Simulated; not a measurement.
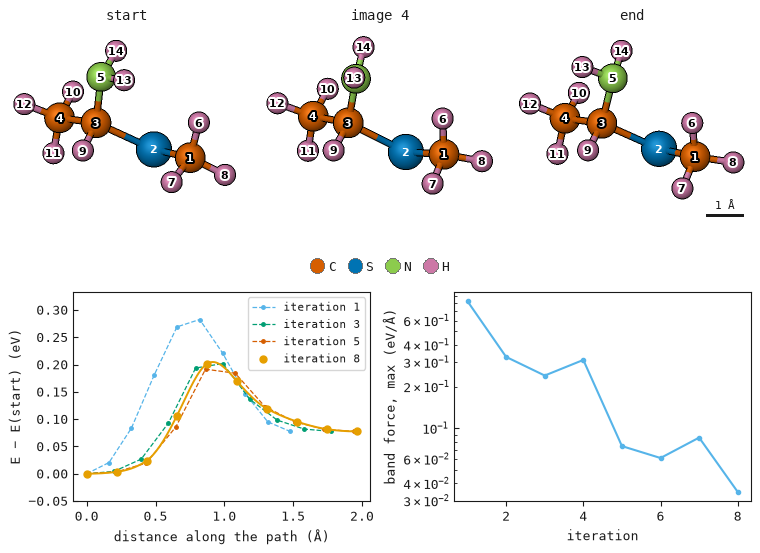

A search for the minimum-energy path of C$_{3}$H$_{9}$NS by the nudged elastic band. Images are numbered from 0 (start) to 9 (end). The plot follows the band through its iterations. Style: ball-and-stick. Shown at a tilt.

Computed with RKS PBE/def2-mTZVP.

Input
```yaml
crystal:
  periodic: [false, false, false]
  atoms:
    - { symbol: C, position_ang: [-1.444208, -0.516184, 1.655053] }
    - { symbol: S, position_ang: [0.331636, -0.62307, 1.239576] }
    - { symbol: C, position_ang: [0.264661, -0.081557, -0.572227] }
    - { symbol: C, position_ang: [1.680151, -0.233937, -1.112176] }
    - { symbol: "N", position_ang: [-0.237662, 1.248318, -0.8275] }
    - { symbol: H, position_ang: [-1.82316, 0.514728, 1.596441] }
    - { symbol: H, position_ang: [-2.048826, -1.170835, 1.010525] }
    - { symbol: H, position_ang: [-1.55357, -0.856851, 2.692584] }
    - { symbol: H, position_ang: [-0.406936, -0.797936, -1.07074] }
    - { symbol: H, position_ang: [2.374873, 0.441319, -0.588904] }
    - { symbol: H, position_ang: [2.045345, -1.261655, -0.984505] }
    - { symbol: H, position_ang: [1.695527, 0.021367, -2.180909] }
    - { symbol: H, position_ang: [-1.207885, 1.347109, -0.516641] }
    - { symbol: H, position_ang: [0.317054, 1.939984, -0.311875] }
basis:
  gaussian: { orbitals: def2-mTZVP }
hamiltonian:
  xc: pbe
neb:
  order_check: false
  images: 8
  f_tol: 0.05
  max_iterations: 60
  initial_path: idpp
  climbing: false
  final_atoms:
    - { symbol: C, position_ang: [-1.44196888, -0.61243601, 1.72847165] }
    - { symbol: S, position_ang: [0.32037272, -0.70704776, 1.25241067] }
    - { symbol: C, position_ang: [0.200293, -0.07956505, -0.48847759] }
    - { symbol: C, position_ang: [1.59607406, -0.19708235, -1.10266943] }
    - { symbol: "N", position_ang: [-0.3851269, 1.25849511, -0.49331977] }
    - { symbol: H, position_ang: [-1.84433042, 0.36151204, 1.42356355] }
    - { symbol: H, position_ang: [-2.02696461, -1.42204297, 1.27072681] }
    - { symbol: H, position_ang: [-1.49277722, -0.70756094, 2.82039658] }
    - { symbol: H, position_ang: [-0.4966438, -0.7412621, -1.02877592] }
    - { symbol: H, position_ang: [2.31936407, 0.41992763, -0.54707043] }
    - { symbol: H, position_ang: [1.95809537, -1.23591028, -1.09826856] }
    - { symbol: H, position_ang: [1.57843199, 0.15647334, -2.14524129] }
    - { symbol: H, position_ang: [-0.58590786, 1.54842539, -1.45712372] }
    - { symbol: H, position_ang: [0.28808848, 1.92887396, -0.10592054] }
```

Launched with:
```bash
dft run input.yaml --threads 2 --pin off --max-ram 3072MiB --backend cpu --events-out ev --progress --plain --runs-dir out
```

Judge this run.

The run is converged, with reservations. The band converged in 8 iterations. The largest component of the band force went from 0.83 to 0.035 eV/Å. No image climbed, so unless symmetry puts the highest image on the saddle point, the true maximum along this path can be higher. The first iteration put the highest image at 0.282 eV. The highest point, image 4, lies 0.201 eV above the start and 0.124 eV above the end; the end is at +0.077 eV relative to the start.

The run took 3.4 min on 2 threads of Arm Neoverse V1, on a shared host, peak memory 0.17 GiB.
